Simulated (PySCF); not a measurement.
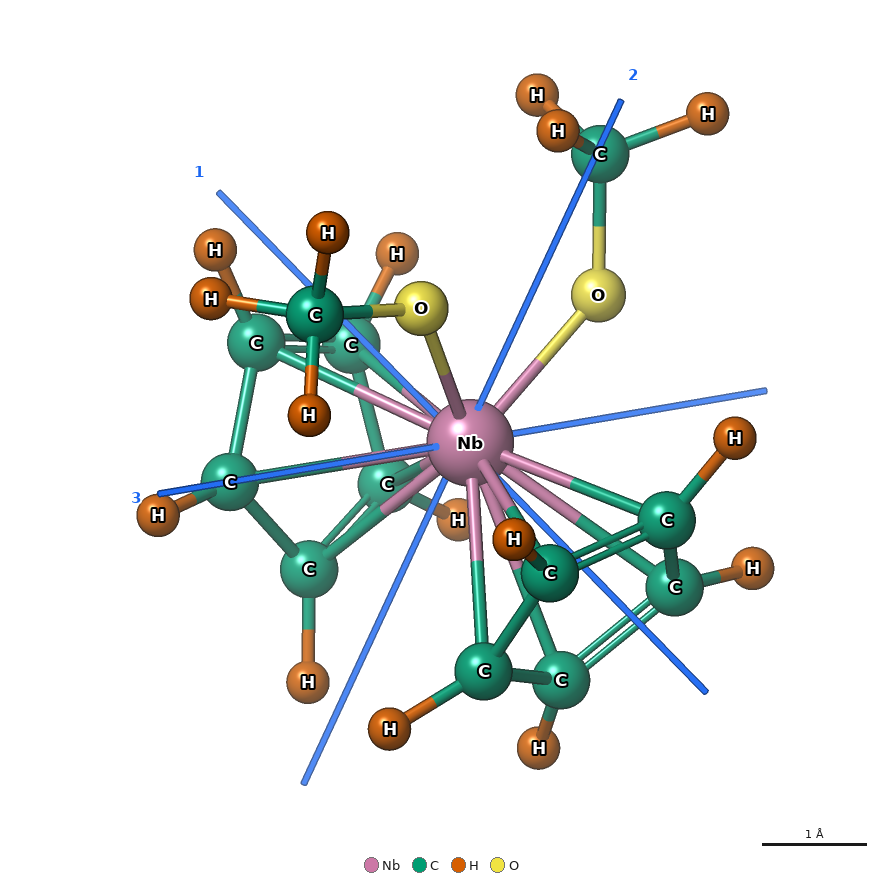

The three principal axes of inertia are drawn and numbered. Depth is shown by fading: the farther an atom, the more it takes the colour of the background. Charge 0, doublet. The computed structure is the end point of a PBE0-D3(BJ)/def2-SVP optimisation. No frequency run is at hand to confirm it as a minimum. Other spin states may lie lower. Masses are those of the most abundant isotopes; constants are for the rigid equilibrium geometry.

Question: Which line is the a axis (least moment of inertia), which b and which c?

Answer: a is line 1, b is line 2, c is line 3; the moments are 718, 824, 933 u Å².

Question: Classify the rotor and give the rotational constants (cm⁻¹).

Answer: An asymmetric top (C1): A = 0.0235, B = 0.0205, C = 0.0181 cm⁻¹. Ray's parameter κ is −0.12, midway between the limits.

Timing: the PBE0-D3(BJ)/def2-SVP geometry optimisation behind this (31 atoms in its input) took 65 min on one thread of AMD EPYC 9R45, with a peak memory of 2.3 GiB. The host was shared with other jobs.
